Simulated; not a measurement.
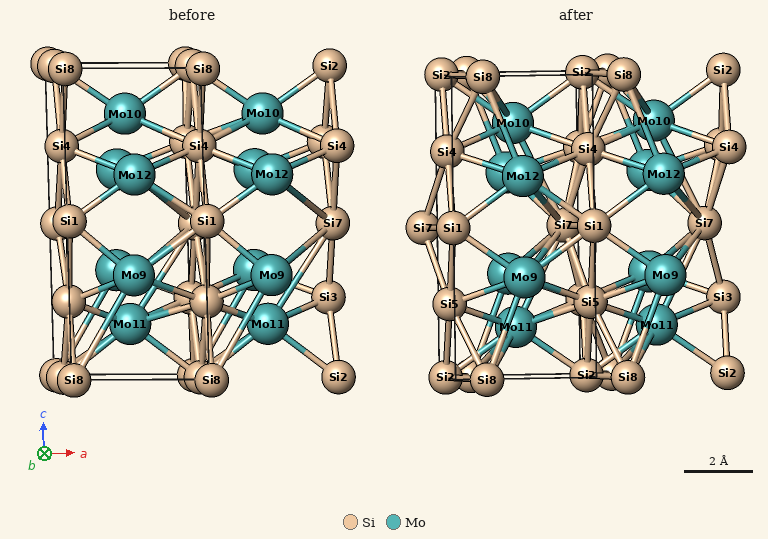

The structure of crystalline Si2Mo (a generated structure, set up in P1) (coarse preliminary run) before (left) and after (right) a relaxation, at one scale.

Style: ball-and-stick. Shown: the cell of the calculation, repeated 2 × 1 × 1 with one cell outlined, from a free direction.

Theory: DFT PBE, scalar-relativistic, plane waves, PAW.

The input:
```yaml
crystal:
  lattice:
    - [-0.0143770319, -0.0583967399, 4.0687098387]
    - [5.3373577468, 0.0330282247, -0.0185371991]
    - [0.0572065633, 9.1720389116, -0.1304139673]
  atoms:
    - { symbol: Si, position: [0.0186777864, 1.0085746978, 0.5078129255] }
    - { symbol: Si, position: [0.0034327711, 0.5071112539, -0.001402345] }
    - { symbol: Si, position: [-0.0236488963, 0.7392575344, 0.2511691214] }
    - { symbol: Si, position: [0.0062305033, 0.2362674908, 0.7459583517] }
    - { symbol: Si, position: [0.0281829357, 0.2546504159, 0.2464695716] }
    - { symbol: Si, position: [-0.0216524808, 0.7566709839, 0.751142981] }
    - { symbol: Si, position: [-0.007037789, 0.5015516916, 0.4928050379] }
    - { symbol: Si, position: [0.0171906417, -0.0025705874, -0.0024829186] }
    - { symbol: Mo, position: [0.4740536297, 1.0023540026, 0.3346352501] }
    - { symbol: Mo, position: [0.5045897467, 0.4939289011, 0.8456161642] }
    - { symbol: Mo, position: [0.500629124, 0.5007092347, 0.170100854] }
    - { symbol: Mo, position: [0.4993520277, 0.0014943807, 0.6581750061] }
basis:
  ecutwfc: 420
kpoints:
  mp_grid: { grid: [6, 4, 4] }
hamiltonian:
  xc: pbe
scf:
  occupations: { method: gaussian, width: 0.2 }
  lower_state_search: "off"
output:
  forces: true
  stress: true
  eigenvalues: true
relax:
  adjacent_minimum: "off"
  f_tol: 0.025
  max_steps: 60
  cell: { stress_tol: 0.25 }
```

Run as
```bash
dft run input.yaml --threads 1 --pin off --max-ram 2560MiB --backend cpu --events-out ev --progress --plain --runs-dir out
```

### What changed between the two?

The run was cut off at its time limit before the relaxation converged, so the last structure is only a point on the way. The atom that moves furthest relative to the cell is Si8 (0.86 Å along +a). Largest moves by element: Si 0.86 Å, Mo 0.10 Å. The drawn cell changes as follows: a 4.069 → 4.166 Å (+2.4 %), b 5.337 → 5.128 Å (−3.9 %), c 9.173 → 8.917 Å (−2.8 %), α 89.3° → 90.1°, β 91.6° → 90.0°, γ 90.4° → 90.0°; the volume changes by −4.3 %. Some distances before and after: Si8–Mo12 3.726 → 3.151 Å, Si8–Mo11 3.667 → 3.112 Å, Si8–Mo10 3.590 → 3.080 Å, Si8–Mo10 (another image) 3.664 → 3.193 Å. Among the angles between lasting bonds that change: Si2–Si8–Si2 177.5° → 138.0°, Si5–Si8–Si6 177.1° → 138.5°, Si3–Si8–Si4 175.2° → 138.9°. The space group stays P1 (No. 1). After 5 geometry steps the energy has fallen by 162 meV per atom. Largest force component: 2 eV/Å at the start, 1.4 eV/Å at the end. The pressure goes from −0.54 to −1.02 GPa. Cost: 7.6 min on 1 thread of Arm Neoverse V2, with other jobs on the host, peak memory 0.66 GiB.
